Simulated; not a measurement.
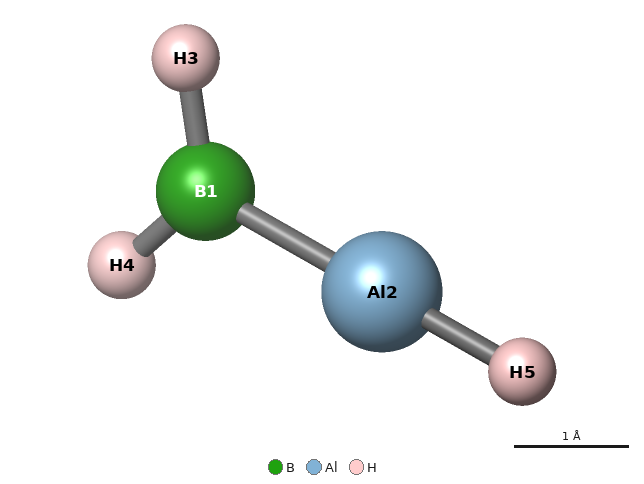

Atoms carry their numbers in the input. The species is neutral and a spin doublet. Computed geometry: PBE0-D4/def2-TZVP optimisation. No frequency run is at hand to confirm it as a minimum.

What are the angles Al2–B1–H3, H3–B1–H4, B1–Al2–H5?

```
    angle  degrees
Al2–B1–H3    119.3
 H3–B1–H4    121.5
B1–Al2–H5    180.0
```

Timing: a run of the PBE0-D4/def2-TZVP calculation behind this (5 atoms in its input) took 5.5 s of wall time on 2 threads of Arm Neoverse V2. The host was shared, and the program was a development build.
